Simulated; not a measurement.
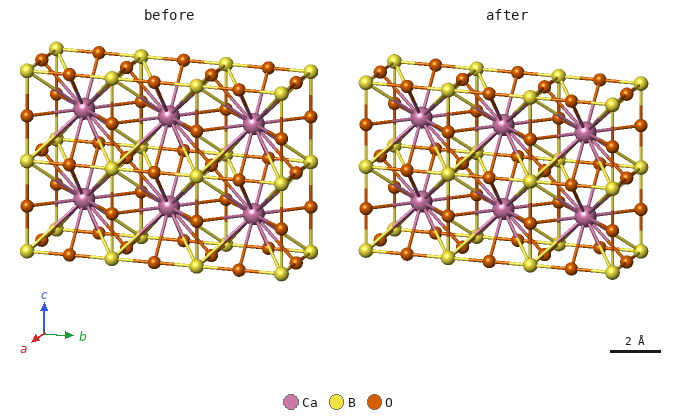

The structure of solid CaBO₃ (a generated structure, set up in P4/mmm) (coarse preliminary run) before (left) and after (right) a relaxation, at one scale.

Style: ball-and-stick. Shown: the cell of the calculation, repeated 1 × 3 × 2 with one cell outlined, slightly off an axis.

Level of theory: DFT PBE, scalar-relativistic, plane waves, PAW. Settings: plane-wave cutoff 420 eV; k-point mesh 6 × 6 × 6; occupations gaussian; smearing width 0.1 eV; no spin polarisation; cell and atoms relaxed; force threshold 0.04 eV/Å; at most 70 steps.

Summarise the run.

Answer. After 6 accepted moves (8 points after the start) the energy has fallen by 0.420 eV per cell of the calculation. All forces vanish by symmetry, so only the cell relaxes. The pressure goes from −19.53 to −0.01 GPa. At 2 points the geometry stayed and the basis and grid were re-selected for the new cell (energy shift of 15.7 meV per cell of the calculation at most each time). The atoms keep their places relative to the cell (all moves are under 0.005 Å). The volume changes by −12.7 %, with a = b 3.591 → 3.479 Å (−3.1 %), c 3.736 → 3.475 Å (−7.0 %). Some distances before and after: Ca–Ca 3.736 → 3.475 Å, B–Ca 3.152 → 3.012 Å, Ca–O 2.591 → 2.459 Å, B–O 1.868 → 1.738 Å. Among the angles between lasting bonds that change: Ca–O–Ca 87.7° → 90.1°, Ca–O–Ca 92.3° → 89.9°. The space group (tolerance 0.01 Å) goes from P4/mmm (No. 123) to Pm-3m (No. 221). Cost: 21 s on 1 thread of Arm Neoverse V2, on a shared host, peak memory 0.33 GiB.

Limits of the set-up: an odd number of electrons was run without spin polarisation, which fails if the electron would localise.
